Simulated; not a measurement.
GaNH3Cl: several calculations on one system

## 1. Relaxation

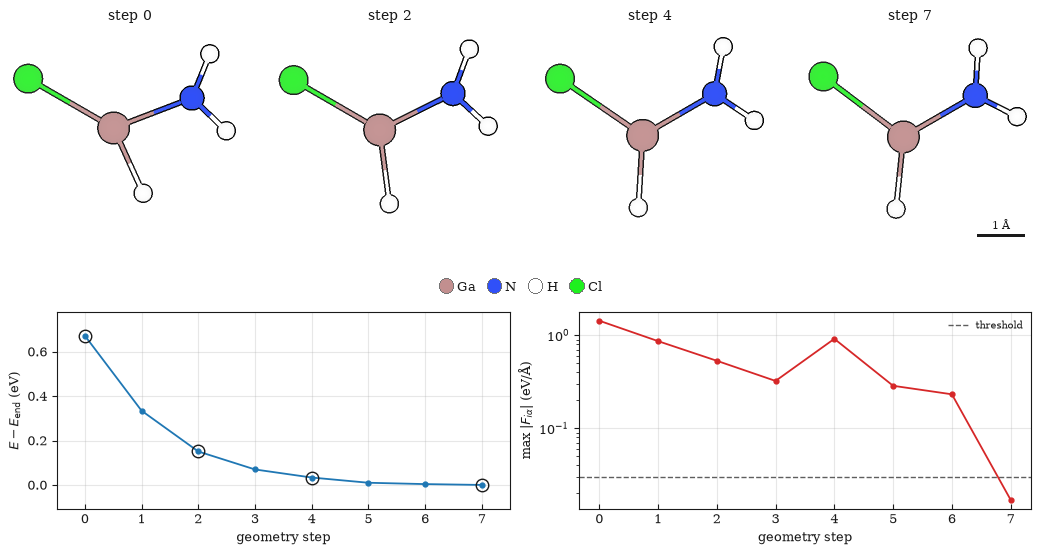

Frames of a relaxation of GaNH3Cl, marked on the history of the run. A ball-and-stick model, seen at a tilt.

The run was meant to prepare an end point of a later path (reaction) calculation, from a guessed geometry; whether the relaxed structure still is that end point isn't judged here.

Level of theory: RKS PBE/def2-SVP. (no spin polarisation; force threshold 0.03 eV/Å; at most 50 steps)

**What happens along the run?**

The largest move after the best rigid fit is that of an H atom, 0.70 Å. By element the largest moves are H 0.70 Å, Cl 0.35 Å, Ga 0.30 Å, N 0.13 Å. Some distances before and after: Ga–N 1.874 → 1.813 Å, Cl–Ga 2.140 → 2.172 Å, Ga–H 1.549 → 1.558 Å. Bond angles that change, for instance: N–Ga–H 84.8° → 125.8°, H–Ga–Cl 144.6° → 120.3°, N–Ga–Cl 129.8° → 113.9°. After 7 geometry steps the energy has fallen by 0.672 eV. Largest force component: 1.4 eV/Å at the start, 0.017 eV/Å at the end. The run took 20 s on 1 thread of Arm Neoverse V1, with other jobs on the host, peak memory 0.14 GiB. From step 0 to 2: an H atom moves most (0.39 Å), energy −0.521 eV. From step 2 to 4: an H atom moves most (0.26 Å), energy −0.117 eV. From step 4 to 7: an H atom moves most (0.11 Å), energy −0.033 eV.

| step | E − E(0), eV | largest force component, eV/Å |
| --- | --- | --- |
| 0 | 0.0000 | 1.4364 |
| 1 | -0.3377 | 0.8667 |
| 2 | -0.5213 | 0.5329 |
| 3 | -0.6023 | 0.3234 |
| 4 | -0.6386 | 0.9175 |
| 5 | -0.6621 | 0.2868 |
| 6 | -0.6681 | 0.2323 |
| 7 | -0.6720 | 0.0170 |

## 2. Relaxation

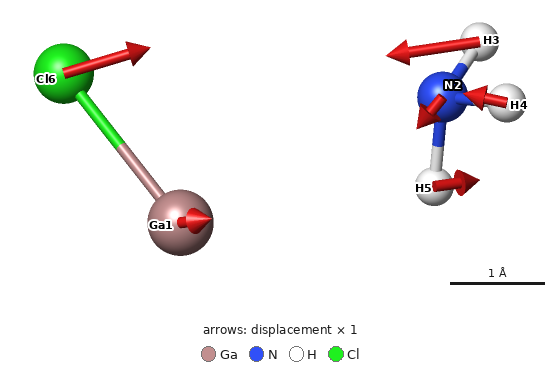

A relaxation of GaNH$_{3}$Cl. The starting structure is drawn; red arrows show the displacements, at their true length. The two geometries are superimposed by the best rigid fit.

The picture is a ball-and-stick view, seen at a tilt.

The run was meant to prepare an end point of a later path (reaction) calculation, from a guessed geometry; whether the relaxed structure still is that end point isn't judged here.

Method: RKS PBE/def2-SVP.

The input:
```yaml
crystal:
  periodic: [false, false, false]
  atoms:
    - { symbol: Ga, position_ang: [-0.000846, -0.559643, -1.129815] }
    - { symbol: "N", position_ang: [1.305314, -0.002791, 1.645095] }
    - { symbol: H, position_ang: [1.063775, 0.750811, 2.299206] }
    - { symbol: H, position_ang: [2.048232, -0.569605, 2.070336] }
    - { symbol: H, position_ang: [1.719649, 0.453457, 0.80406] }
    - { symbol: Cl, position_ang: [-2.152923, -0.072229, -0.701182] }
basis:
  gaussian: { orbitals: def2-SVP }
hamiltonian:
  xc: pbe
relax:
  f_tol: 0.03
  max_steps: 50
```

Command:
```bash
dft run input.yaml --threads 1 --pin off --max-ram 2048MiB --backend cpu --events-out ev --progress --plain --runs-dir out
```

What did the optimiser do to the structure, and how much energy did it gain?

The atom that moves furthest after the best rigid fit is H3 (1.02 Å). Largest moves by element: H 1.02 Å, Cl 0.98 Å, N 0.46 Å, Ga 0.44 Å. Among the contacts that change: Ga1–N2 3.117 → 2.419 Å, Ga1–Cl6 2.248 → 2.316 Å, N2–H5 1.043 → 1.029 Å, N2–H3 1.027 → 1.033 Å. Over 10 geometry steps the energy falls by 9.89 kcal/mol. The largest force component goes from 0.88 to 0.013 eV/Å.

Limits of the set-up: the start holds two separate molecules, 2.8 Å apart at their closest, whose relative position is a soft coordinate and is computed without a dispersion correction.

## 3. Path

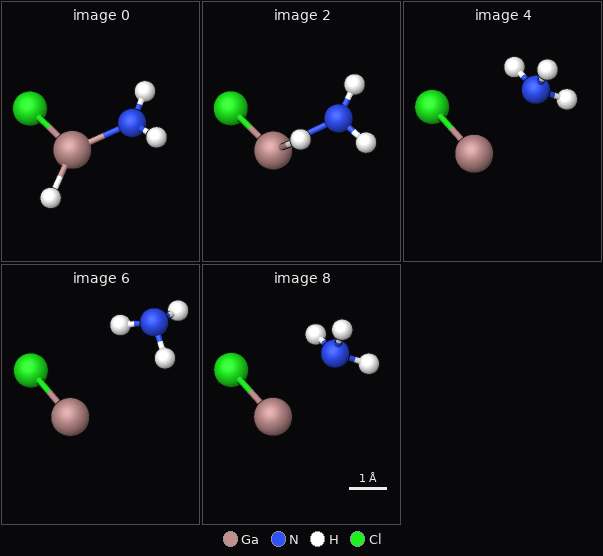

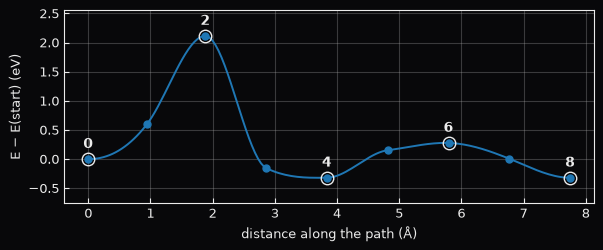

A search for the minimum-energy path of GaNH3Cl by the nudged elastic band. Images are numbered from 0 (start) to 8 (end). Style: ball-and-stick. Shown from a free direction.

These are results of an electronic-structure code, RKS PBE/def2-SVP, not measurements. Settings: 7 movable images; climbing image; force threshold 0.03 eV/Å; iteration limit 60; starting path through a guess of the saddle point.

What happens along the path, and what is the barrier?

The path has more than one stage, and so few images may leave a stage unresolved. Breaking: Ga–H (1.56 → 3.05 Å), Ga–N (1.81 → 2.42 Å). Forming: H–N (3.00 → 1.03 Å). The highest point, image 2, lies 2.12 eV above the start and 2.44 eV above the end; the end is at −0.32 eV relative to the start. The profile has 2 maxima (images 2, 6) with a dip at image 4 (−0.32 eV), so the process runs in steps. The band converged in 24 iterations. The largest component of the band force went from 5.3 to 0.006 eV/Å. The climbing image converged on the top of the path. Its vibrational analysis gives one imaginary mode (1164i cm⁻¹), as a transition state must have.

Cost: 5.8 min on 1 thread of Arm Neoverse V1, with other jobs on the host, peak memory 0.15 GiB.
